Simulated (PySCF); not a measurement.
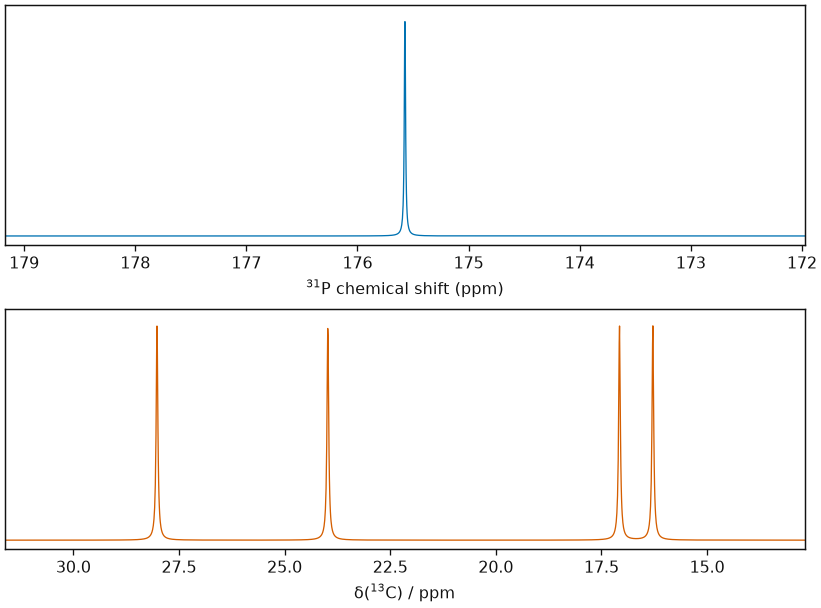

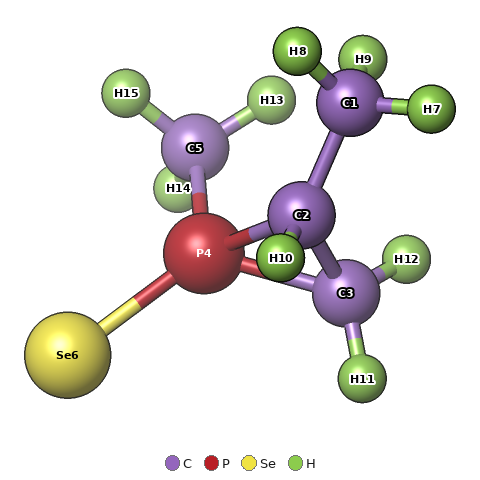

Spectrum and numbered structure of C₄H₉PSe, SMILES C[C@@H]1C[P@@]1(C)=[Se]. GIAO shifts, PBE0/pcSseg-1 (IEF-PCM methanol) with PySCF, at a PBE0-D3(BJ)/def2-SVP geometry (no frequency check), against PH₃ for ³¹P and TMS for ¹³C computed at the same level (³¹P: the usual scale starts at 85 % H₃PO₄ instead). fully decoupled, line heights follow the number of nuclei, widths are arbitrary (no quadrupolar broadening); values of one conformer, averaged over methyl-type rotors and exact or near symmetry.

### Where does the ³¹P line lie?

At 175.6 ppm (P4).

### Which atoms give which ¹³C line?

```
δ (ppm)  nuclei  atoms
   28.0       1     C2
   24.0       1     C3
   17.1       1     C5
   16.3       1     C1
```

The order of signals that lie close, as those under 2 ppm apart, is within the error of the method.

Caveats: relativity, spin-orbit coupling included, is left out, which matters for Se nuclei and their neighbours.

Timing: the PBE0/pcSseg-1 NMR shielding run behind this (15 atoms in its input) took 22 s of wall time on one thread of Arm Neoverse V2, with a peak memory of 1 GiB. The host was shared, so the time is rough.
